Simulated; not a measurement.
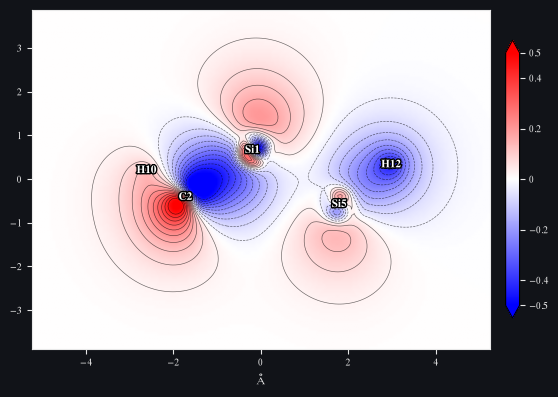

Figure. CH₈Si₂···HF. The HOMO−1 on the plane of atoms C2, Si1 and Si5 (values in Å⁻³ᐟ²; the overall sign is arbitrary).

The reactant side of a reaction path; geometry: PBE0-D4/def2-TZVP; a saddle point, not a minimum.

Level of theory: RKS PBE0-D4/def2-TZVPP.

The calculation's input:

```
crystal:
  periodic: [false, false, false]
  atoms:
    - {symbol: Si, position_ang: [-0.732076, -0.457429, 0.104444]}
    - {symbol: C, position_ang: [-0.579006, 0.973037, 1.301397]}
    - {symbol: H, position_ang: [-2.143193, -0.916516, -0.015960]}
    - {symbol: H, position_ang: [0.015328, -1.644205, 0.650681]}
    - {symbol: Si, position_ang: [0.142984, 0.024432, -2.011445]}
    - {symbol: H, position_ang: [1.568272, -1.281662, 1.250987]}
    - {symbol: F, position_ang: [2.377807, -0.901940, 1.500820]}
    - {symbol: H, position_ang: [-1.119804, 1.845153, 0.927414]}
    - {symbol: H, position_ang: [0.469153, 1.248034, 1.435616]}
    - {symbol: H, position_ang: [-0.991917, 0.707362, 2.276922]}
    - {symbol: H, position_ang: [-0.605940, 1.159029, -2.617402]}
    - {symbol: H, position_ang: [0.021979, -1.158660, -2.904580]}
    - {symbol: H, position_ang: [1.576411, 0.403463, -1.898897]}
basis:
  gaussian: {orbitals: def2-TZVPP}
hamiltonian: {xc: pbe0, dispersion: d4}
output: {orbitals: {seedname: orbitals}}
```

Run with:

```sh
dft run in.yaml --threads 8 --pin off --events-out ev --progress --plain --max-ram 19148MiB
```

### Where does this orbital lie, and at what energy?

Its weight (Hirshfeld) is mainly on C2 (about 25 %), Si1 (about 25 %), H3 (about 10 %), Si5 (about 10 %) and H12 (about 10 %). Its energy is −9.49 eV.

Run time: the PBE0-D4/def2-TZVPP run behind this (13 atoms in its input) needed 0.95 s of wall time on 8 threads of Intel Xeon 6975P-C. The host was shared, and the program was a development build.
